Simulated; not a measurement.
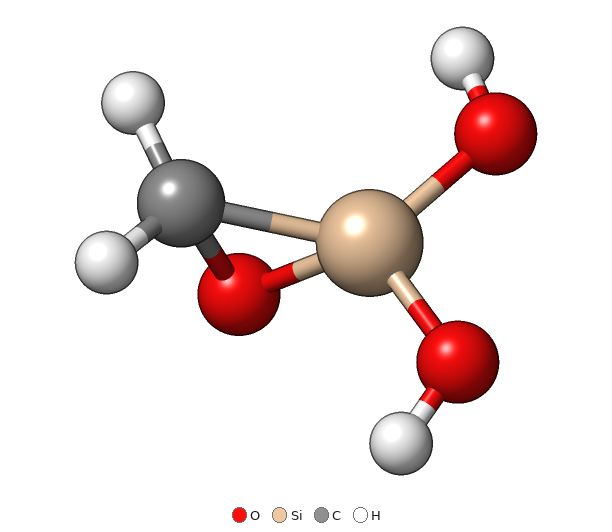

Figure made from data computed with an electronic-structure code.

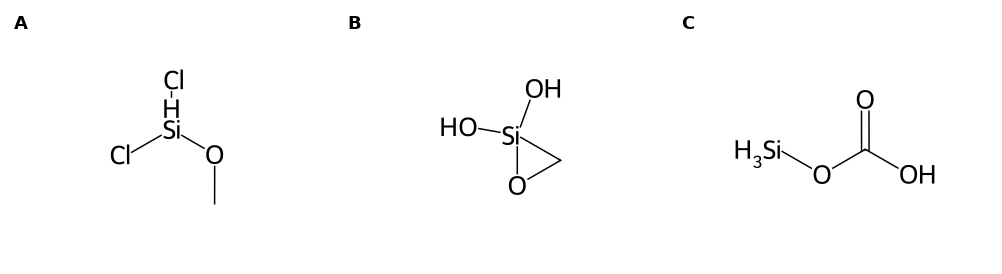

**Which structural formula matches the 3D model?**

B, `O[Si]1(O)CO1`.

Timing: 3 timed runs behind this (inputs of 9 atoms) took 14 to 27 s of wall time each, on 2 to 4 threads of Arm Neoverse V1. The hosts were shared, and the program was a development build.
